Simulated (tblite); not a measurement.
C$_{3}$H$_{8}$GeO$_{2}$S: saddle-point search

- system: C$_{3}$H$_{8}$GeO$_{2}$S
- method: GFN2-xTB saddle search (eigenvector following) and harmonic vibrations, gas phase (tblite 0.8.0)

The run did not end well.

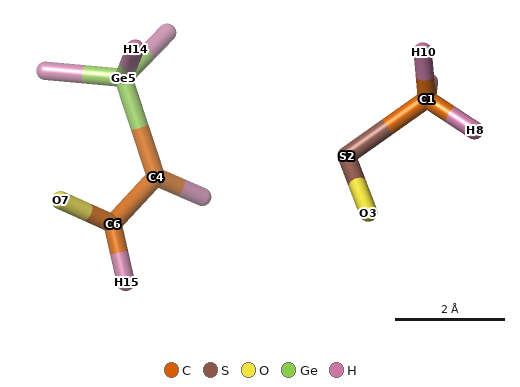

Fig. 1: The structure as given in the input (stick view, seen at a tilt; atoms are numbered from 1 in the order of the input). Sticks mark near contacts.

**Input**
```
{"job": {"xc": "GFN2-xTB", "basis": "xTB", "kind": "saddle"}, "charge": 0, "multiplicity": 1}
C      3.608704    -0.089680    -0.132394
S      2.030553    -0.942016     0.239074
O      2.402267    -2.283755     0.692302
C     -1.867647    -0.173042    -0.641499
Ge    -2.005009     1.589126     0.130683
C     -2.636220    -1.118607     0.057956
O     -3.290808    -0.789399     1.048313
H      4.374190    -0.837954    -0.306538
H      3.463172     0.532481    -1.008707
H      3.885355     0.534905     0.712343
H     -1.276765    -0.461889    -1.496323
H     -3.418128     2.023316     0.275103
H     -1.283951     2.564978    -0.751836
H     -1.344963     1.618188     1.469022
H     -2.640752    -2.166653    -0.287499
```

The first line tells a small driver script what to run in tblite; the rest is the geometry in Å.

Hardware: 1 CPU thread, shared host.

Command:
```bash
OMP_NUM_THREADS=1 python <driver script> task.json out
```

**The program's output**
```
step      E/eV     max force
  0    -643.70694   0.0190
  1    -643.70766   0.1068
  2    -643.70782   0.0330
  3    -643.70807   0.0356
  4    -643.70879   0.0636
  5    -643.70984   0.1672
  6    -643.70968   0.0438
  7    -643.71069   0.0366
  8    -643.71238   0.0362
  9    -643.71476   0.0525
 10    -643.71751   0.1128
 11    -643.71559   0.0361
 12    -643.71665   0.0293
 13    -643.71815   0.0341
 14    -643.71963   0.0306
 15    -643.72154   0.0494
 16    -643.72455   0.0395
 17    -643.72740   0.0972
 18    -643.72637   0.0295
 19    -643.72889   0.0409
 20    -643.73139   0.0493
 21    -643.73413   0.0547
 22    -643.73723   0.0772
 23    -643.74023   0.0544
 24    -643.74429   0.0612
 25    -643.75001   0.0943
 26    -643.75755   0.1757
 27    -643.75277   0.0797
 28    -643.75700   0.0971
 29    -643.76094   0.1676
 30    -643.75852   0.0961
 31    -643.76086   0.0918
 32    -643.76414   0.0980
 33    -643.76748   0.1090
 34    -643.77051   0.1374
 35    -643.77339   0.1547
 36    -643.77710   0.1412
 37    -643.78222   0.1559
 38    -643.78761   0.1639
 39    -643.79264   0.1437
 40    -643.80120   0.1043
 41    -643.81099   0.1092
 42    -643.82067   0.1270
 43    -643.83229   0.1358
 44    -643.84573   0.1447
 45    -643.86757   0.1115
 46    -643.89861   0.1148
 47    -643.92490   0.2079
 48    -643.91005   0.1152
 49    -643.92272   0.1207
 50    -643.93506   0.1258
 51    -643.94934   0.1335
 52    -643.96756   0.1418
 53    -643.98675   0.1503
 54    -644.00391   0.1562
 55    -644.02204   0.1632
 56    -644.03679   0.1737
 57    -644.05404   0.1852
 58    -644.06947   0.1951
 59    -644.08493   0.2048
 60    -644.10246   0.2178
 61    -644.12429   0.2331
 62    -644.14489   0.2452
 63    -644.16595   0.2590
 64    -644.18865   0.2731
 65    -644.20924   0.2845
 66    -644.23677   0.3041
 67    -644.26430   0.3206
 68    -644.28762   0.3344
 69    -644.31620   0.3483
 70    -644.34803   0.3631
lowest wavenumbers (cm-1): -168.5 -8.0 59.6 66.6 77.2 142.2
```

**Trajectory as extended XYZ (Å, eV, eV/Å), 7 of the 12 frames kept, from step=0 to step=70**
```
15
Properties=species:S:1:pos:R:3:forces:R:3 step=0 energy=-643.70694
C     3.6087   -0.0897   -0.1324   -0.0070   0.0020  -0.0010
S     2.0306   -0.9420    0.2391   -0.0090   0.0040  -0.0070
O     2.4023   -2.2838    0.6923   -0.0150   0.0110   0.0040
C    -1.8676   -0.1730   -0.6415    0.0120  -0.0050   0.0030
Ge   -2.0050    1.5891    0.1307    0.0080  -0.0050   0.0010
C    -2.6362   -1.1186    0.0580    0.0090  -0.0010   0.0040
O    -3.2908   -0.7894    1.0483    0.0140   0.0030   0.0070
H     4.3742   -0.8380   -0.3065   -0.0080   0.0020  -0.0060
H     3.4632    0.5325   -1.0087   -0.0040   0.0100   0.0040
H     3.8854    0.5349    0.7123   -0.0050  -0.0070   0.0050
H    -1.2768   -0.4619   -1.4963   -0.0090  -0.0020  -0.0110
H    -3.4181    2.0233    0.2751    0.0080  -0.0010  -0.0130
H    -1.2840    2.5650   -0.7518    0.0140  -0.0060   0.0040
H    -1.3450    1.6182    1.4690   -0.0040  -0.0050   0.0060
H    -2.6408   -2.1667   -0.2875   -0.0040   0.0000   0.0010
15
Properties=species:S:1:pos:R:3:forces:R:3 step=12 energy=-643.71665
C     3.5630   -0.1325   -0.1432    0.0050   0.0080   0.0000
S     1.9602   -0.9195    0.2612   -0.0060   0.0010  -0.0020
O     2.2926   -2.2308    0.8205   -0.0160   0.0150  -0.0010
C    -1.8272   -0.1358   -0.6767    0.0020  -0.0100   0.0030
Ge   -2.0361    1.6105    0.1166    0.0070  -0.0040  -0.0010
C    -2.4808   -1.1266    0.0753    0.0040   0.0040   0.0020
O    -3.0792   -0.8337    1.1119    0.0100  -0.0010  -0.0070
H     4.2647   -0.9025   -0.4483   -0.0230   0.0180  -0.0020
H     3.3961    0.5839   -0.9403    0.0000  -0.0020   0.0190
H     3.9425    0.3794    0.7376   -0.0110  -0.0160  -0.0150
H    -1.3121   -0.3805   -1.5923    0.0000  -0.0040   0.0050
H    -3.4712    1.9908    0.2116    0.0100  -0.0010  -0.0010
H    -1.3299    2.6229   -0.7363    0.0090  -0.0050  -0.0010
H    -1.4282    1.6472    1.4762    0.0070  -0.0030  -0.0010
H    -2.4544   -2.1729   -0.2737    0.0020   0.0000   0.0010
15
Properties=species:S:1:pos:R:3:forces:R:3 step=25 energy=-643.75001
C     3.3599   -0.1483   -0.1020   -0.0180  -0.0020   0.0190
S     1.7490   -0.9128    0.3261    0.0280  -0.0030   0.0760
O     2.0584   -2.3020    0.6703   -0.0590   0.0500  -0.0540
C    -1.6657   -0.1175   -0.6820    0.0340   0.0050  -0.0010
Ge   -1.9957    1.6344    0.0601    0.0140  -0.0130   0.0010
C    -2.2037   -1.1273    0.1327    0.0070  -0.0140   0.0120
O    -2.7753   -0.8422    1.1866    0.0140  -0.0060  -0.0050
H     3.9857   -0.8764   -0.6090   -0.0580   0.0040   0.0040
H     3.1735    0.7139   -0.7314   -0.0100   0.0100   0.0040
H     3.8447    0.1649    0.8200   -0.0090  -0.0040  -0.0350
H    -1.2019   -0.3509   -1.6268    0.0080  -0.0070  -0.0120
H    -3.4544    1.9024    0.1883    0.0170  -0.0080  -0.0030
H    -1.4035    2.6722   -0.8469    0.0150  -0.0030  -0.0060
H    -1.3550    1.7696    1.3982    0.0140  -0.0050  -0.0030
H    -2.1161   -2.1802   -0.1841    0.0050  -0.0030   0.0020
15
Properties=species:S:1:pos:R:3:forces:R:3 step=38 energy=-643.78761
C     3.3846   -0.1459   -0.0837   -0.0340   0.0030   0.0060
S     1.7472   -0.7745    0.4655   -0.0040  -0.0710   0.0340
O     1.9110   -2.2286    0.5470   -0.0920   0.1290  -0.0420
C    -1.6288   -0.1391   -0.6679    0.0530  -0.0090   0.0070
Ge   -1.9972    1.6174    0.0477    0.0320  -0.0090   0.0020
C    -2.1869   -1.1413    0.1462    0.0300  -0.0120   0.0070
O    -2.7701   -0.8447    1.1897    0.0250  -0.0030  -0.0050
H     3.8808   -0.9048   -0.6812   -0.0750   0.0170   0.0080
H     3.2419    0.7675   -0.6496   -0.0270   0.0030   0.0030
H     3.9825    0.0639    0.8007   -0.0360  -0.0070  -0.0250
H    -1.2013   -0.3768   -1.6287    0.0350  -0.0100   0.0070
H    -3.4614    1.8657    0.1651    0.0270  -0.0210  -0.0090
H    -1.4229    2.6558   -0.8708    0.0260  -0.0070   0.0000
H    -1.3674    1.7812    1.3870    0.0200   0.0020   0.0050
H    -2.1121   -2.1959   -0.1670    0.0190  -0.0050   0.0020
15
Properties=species:S:1:pos:R:3:forces:R:3 step=44 energy=-643.84573
C     3.3599   -0.1242   -0.1331   -0.0550  -0.0080   0.0060
S     1.6857   -0.5517    0.5097   -0.0420  -0.0520   0.0080
O     1.7222   -2.0048    0.6864   -0.0860   0.1100  -0.0380
C    -1.5432   -0.1888   -0.6363    0.0700  -0.0270   0.0400
Ge   -1.9255    1.5649    0.0823    0.0450  -0.0060   0.0070
C    -2.2027   -1.1813    0.1173    0.0480   0.0070   0.0150
O    -2.8426   -0.8770    1.1238    0.0530  -0.0010  -0.0340
H     3.7334   -0.9399   -0.7461   -0.0950   0.0390   0.0150
H     3.3066    0.7987   -0.6991   -0.0520  -0.0050   0.0030
H     4.0247    0.0111    0.7191   -0.0920  -0.0110  -0.0340
H    -1.1059   -0.4227   -1.5934    0.0590  -0.0120   0.0110
H    -3.3909    1.8390    0.1216    0.0460  -0.0280  -0.0140
H    -1.2877    2.6067   -0.7907    0.0360  -0.0100   0.0070
H    -1.3689    1.7011    1.4564    0.0250   0.0070   0.0040
H    -2.1649   -2.2310   -0.2180    0.0390  -0.0010   0.0010
15
Properties=species:S:1:pos:R:3:forces:R:3 step=57 energy=-644.05404
C     3.1679   -0.0057   -0.1446   -0.1380   0.0090  -0.0270
S     1.4467   -0.4014    0.4356   -0.1450  -0.0590   0.0190
O     1.4656   -1.8576    0.5468   -0.0800   0.0190   0.0240
C    -1.3828   -0.3158   -0.5866    0.1800  -0.0110   0.0420
Ge   -1.6732    1.4630    0.1210    0.0720  -0.0030   0.0080
C    -2.2041   -1.2286    0.1222    0.1170   0.0040   0.0090
O    -2.8562   -0.8532    1.0927    0.0930   0.0110  -0.0260
H     3.5939   -0.8812   -0.6269   -0.1430   0.0300  -0.0140
H     3.1870    0.8506   -0.8093   -0.1390  -0.0080   0.0050
H     3.7587    0.2238    0.7425   -0.1600  -0.0100  -0.0340
H    -1.0217   -0.5827   -1.5669    0.1000   0.0080   0.0090
H    -3.1090    1.8709    0.1048    0.0610  -0.0480  -0.0250
H    -0.9082    2.4493   -0.7142    0.0510   0.0130   0.0100
H    -1.1644    1.5364    1.5175    0.0430   0.0280   0.0150
H    -2.3001   -2.2678   -0.2347    0.0870   0.0160  -0.0140
15
Properties=species:S:1:pos:R:3:forces:R:3 step=70 energy=-644.34803
C     2.9547    0.0785   -0.0779   -0.2400  -0.0030  -0.0520
S     1.2467   -0.5299    0.4202   -0.2360  -0.1040   0.0330
O     1.4024   -1.9719    0.2809   -0.1140  -0.0350   0.0270
C    -1.2443   -0.3826   -0.5712    0.3500  -0.0120   0.0960
Ge   -1.5053    1.4369    0.0648    0.0920   0.0100   0.0130
C    -2.1178   -1.2286    0.1833    0.2060   0.0140   0.0160
O    -2.6916   -0.8077    1.1791    0.1350   0.0240  -0.0480
H     3.4602   -0.6891   -0.6587   -0.2250   0.0190  -0.0340
H     2.9544    1.0240   -0.6069   -0.2140  -0.0050  -0.0240
H     3.5032    0.2063    0.8576   -0.2450  -0.0200  -0.0420
H    -1.0349   -0.6797   -1.5889    0.1780   0.0320   0.0440
H    -2.9285    1.8807    0.1443    0.0670  -0.0870  -0.0480
H    -0.7817    2.3684   -0.8646    0.0550   0.0410   0.0160
H    -0.8864    1.5458    1.4146    0.0380   0.0720   0.0330
H    -2.3312   -2.2512   -0.1765    0.1530   0.0530  -0.0290
```

**What the run reported**

```csv
quantity,value
outcome,not converged
total energy,−644.3480 eV
point group,C1
wall time,21 s
peak memory,0.2 GiB
```

**Diagnosis**

The run did not converge. At least one of its steps failed, so the values that rest on that step are not results.

Hardware used: one thread of Arm Neoverse N1. The machine was shared with other jobs.
